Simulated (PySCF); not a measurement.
AsAt (charge +1, doublet)

```yaml
atoms:
  - { symbol: As, position_ang: [0.0000, 0.0000, -1.8330] }
  - { symbol: At, position_ang: [0.0000, 0.0000, 0.6540] }
```

Core potentials replace the inner electrons of At.

Computed with PBE0/def2-SVP, non-relativistic Hamiltonian with scalar-relativistic core potentials where named, at a bond length of 2.487 Å in PySCF.

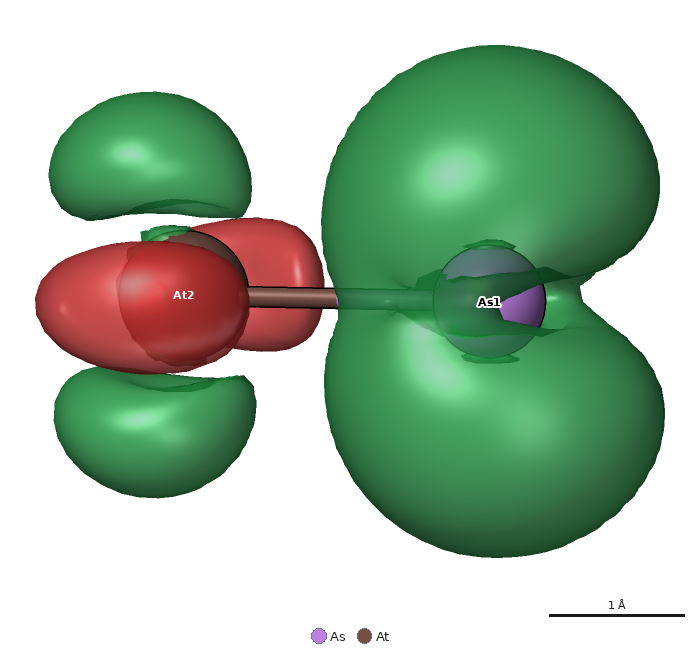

Figure 1. Isosurfaces of the spin density (α minus β) at +0.015 (green) and −0.015 e/Å³ (red), seen from one side.

Which atoms carry the spin?

Answer. The unpaired spin (1 electron) lies mostly on As1 (about 0.9), in electrons by Hirshfeld's partition.

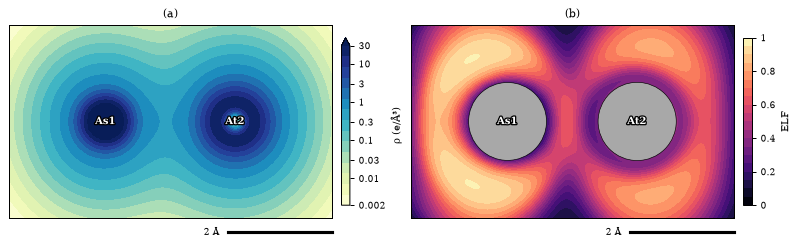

Figure 2. (a) electron density; (b) electron localisation function on a plane that holds the molecular axis. Grey discs cover the atomic cores in the ELF map.

Describe what can be read from this map.

Answer. Atoms in the plane: As and At.
As–At (2.49 Å): ρ is about 0.62 e/Å³ halfway; the ELF peaks at about 0.65 between the atoms.
The ELF also peaks beside At2 and As1, away from the bonds: non-bonding electrons, paired or unpaired.

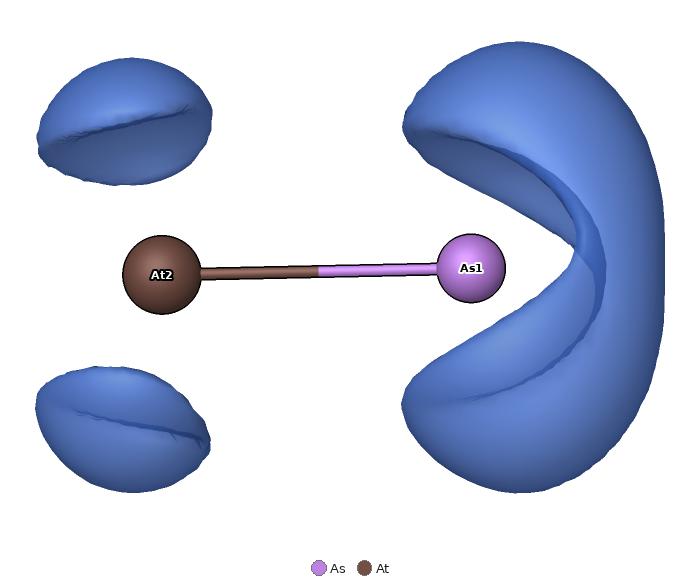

Figure 3. Isosurface of the electron localisation function at 0.75 (blue), seen from one side. Only the valence region is drawn (cores and ρ < 0.01 e/Å³ removed).

What do the ELF domains correspond to?

Answer. At this value the surface marks out one ring or bowl of non-bonding electrons around As and two lobes on At, pointing away from the bonds (non-bonding electrons).
